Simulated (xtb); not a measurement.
**Single-point calculation, with input and output: CH₃BrOSSi**

System: CH₃BrOSSi.
Method: PTB, in an applied electric field (xtb 6.7.1 later snapshot).

The geometry was optimised with GFN2-xTB.

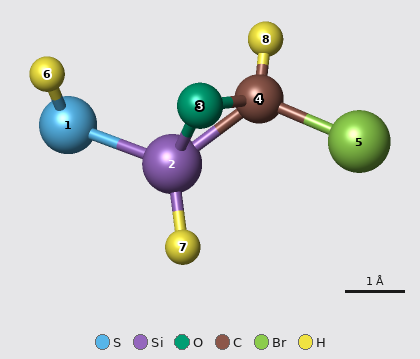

Figure 1. The input geometry (ball-and-stick view, seen at a tilt; atoms are numbered from 1 in the order of the input).

## Input (mol.xyz)
```
8
start
S     -0.341259     2.166809     0.995295
Si    -0.358452     0.067180     0.679284
O      1.031061    -0.502872    -0.006677
C     -0.014210    -0.672764    -0.984721
Br    -0.415782    -2.516314    -1.337701
H      0.965579     2.315849     0.825540
H     -0.961167    -0.773013     1.678739
H      0.186430    -0.141875    -1.905459
```

Machine: 1 thread of Arm Neoverse V1, 24 GiB of memory available, shared host.

Command:
```bash
xtb mol.xyz --ptb -c 0 --efield 0.0,0.0,-0.03 > run.log
```

## The program's output
```
* xtb version 6.7.1
   ID    Z sym.   atoms
    1   16 S      1
    2   14 Si     2
    3    8 O      3
    4    6 C      4
    5   35 Br     5
    6    1 H      6-8

           -------------------------------------------------
          |                Calculation Setup                |
           -------------------------------------------------

          program call               : xtb mol.xyz --ptb -c 0 --efield 0.0,0.0,-0.03
          coordinate file            : mol.xyz
          omp threads                :                     1

   --------------------------------------
   --- external electric field / a.u. ---
   x =   0.0000 y =   0.0000 z =  -0.0300
   --------------------------------------

           -------------------------------------------------
          |                      P T B                      |
           -------------------------------------------------

                              @@@ @

          ...................................................
          :                      SETUP                      :
          :.................................................:
          :  # atomic orbitals                  80          :
          :  # shells                           34          :
          :  # electrons                        30          :
          :  # open shells                       0          :
          :  max. iterations                     2          :
          :  Hamiltonian                       PTB          :
          :  PC potential                    false          :
          :  electronic temp.          300.0000000     K    :
          :  -> integral cutoff          0.2500000E+02      :
          :  verbosity level                     2          :
          ...................................................

          --- Calculation progress: ---
              1st iteration...
              2nd iteration...
          --- Two-step SCF done. ---

           -------------------------------------------------
          |                Property Printout                |
           -------------------------------------------------

    * Orbital Energies and Occupations

         #    Occupation            Energy/Eh            Energy/eV
      -------------------------------------------------------------
         1        2.0000           -1.2207147             -33.2173
       ...           ...                  ...                  ...
         3        2.0000           -0.8883760             -24.1739
         4        2.0000           -0.7542007             -20.5228
         5        2.0000           -0.6860235             -18.6677
         6        2.0000           -0.5663500             -15.4112
         7        2.0000           -0.5564220             -15.1410
         8        2.0000           -0.5289573             -14.3937
         9        2.0000           -0.4927161             -13.4075
        10        2.0000           -0.4762161             -12.9585
        11        2.0000           -0.4338434             -11.8055
        12        2.0000           -0.4074748             -11.0880
        13        2.0000           -0.3834622             -10.4345
        14        2.0000           -0.3475763              -9.4580
        15        2.0000           -0.3205620              -8.7229 (HOMO)
        16                          0.0280569               0.7635 (LUMO)
        17                          0.1041741               2.8347
        18                          0.1149739               3.1286
        19                          0.1395488               3.7973
        20                          0.1628561               4.4315
        21                          0.2023762               5.5069
        22                          0.2279847               6.2038
        23                          0.2375272               6.4634
        24                          0.2473547               6.7309
        25                          0.2800388               7.6202
        26                          0.3130347               8.5181
       ...                                ...                  ...
        80                        173.9980048            4734.7267
      -------------------------------------------------------------
                  HL-Gap            0.3486189 Eh            9.4864 eV
             Fermi-level            0.0000000 Eh            0.0000 eV

    * Atomic partial charges (q)     Shell populations (p)
    ------------------------------------------------------------------------------------
      #  sym   q                     1          2          3          4          5
    ------------------------------------------------------------------------------------
      1  S    -0.02338               1.14475    0.42317    3.36039    0.99645    0.09863
      2  Si    0.53220               0.62864    0.17118    1.65924    0.42946    0.57928
      3  O    -0.31391               1.16037    0.41131    3.38491    1.28773    0.06959
      4  C    -0.22201               0.58158    0.30505    2.03724    0.91145    0.38669
      5  Br    0.11701               1.37709    0.40557    3.93801    1.04536    0.11696
      6  H    -0.03236               0.65567    0.15498    0.22171
      7  H    -0.09830               0.77622    0.24443    0.07765
      8  H     0.04076               0.66698    0.14092    0.15135
    ------------------------------------------------------------------------------------
      total:   0.00000

Wiberg/Mayer (AO) data.
largest (>0.10) Wiberg bond orders for each atom

 ---------------------------------------------------------------------------
     #   Z sym  total        # sym  WBO       # sym  WBO       # sym  WBO
 ---------------------------------------------------------------------------
     1  16      2.120 --     6      1.034     2      0.984
     2  14      3.841 --     3      1.031     1      0.984     4      0.929
                             7      0.920
     3   8      2.025 --     2      1.031     4      0.849
     4   6      3.978 --     5      1.134     8      1.006     2      0.929
                             3      0.849
     5  35      1.233 --     4      1.134
     6   1      1.095 --     1      1.034
     7   1      1.082 --     2      0.920
     8   1      1.049 --     4      1.006
 ---------------------------------------------------------------------------

Topologies differ in total number of bonds
Writing topology from bond orders to xtbtopo.mol

 --------------------------------------
    Molecular dipole moment (a.u.)
    X        Y        Z
 --------------------------------------
   -0.0628   0.4662  -1.2053
 --------------------------------------
    Total dipole moment (a.u. / Debye):
    1.2938   3.2886

 --------------------------------------
    Molecular quadrupole tensor: (a.u.)
         X         Y         Z
    X   -1.7055
    Y    8.0907   -0.0086
    Z   -1.2212   -2.4343    1.7141

------------------------------------------------------------------------
------------------------------------------------------------------------
 total:
 *  cpu-time:     0 d,  0 h,  0 min,  0.013 sec
 * ratio c/w:     1.000 speedup
 SCF:
 *  cpu-time:     0 d,  0 h,  0 min,  0.012 sec
 * ratio c/w:     1.000 speedup
```

## Standard error
```
normal termination of xtb
```

## Summary

| quantity | value |
| --- | --- |
| outcome | converged |
| electrons treated | 30 |
| HOMO | −8.72 eV |
| LUMO | 0.76 eV |
| dipole moment | 3.29 D |
| peak memory | 0.072 GiB |
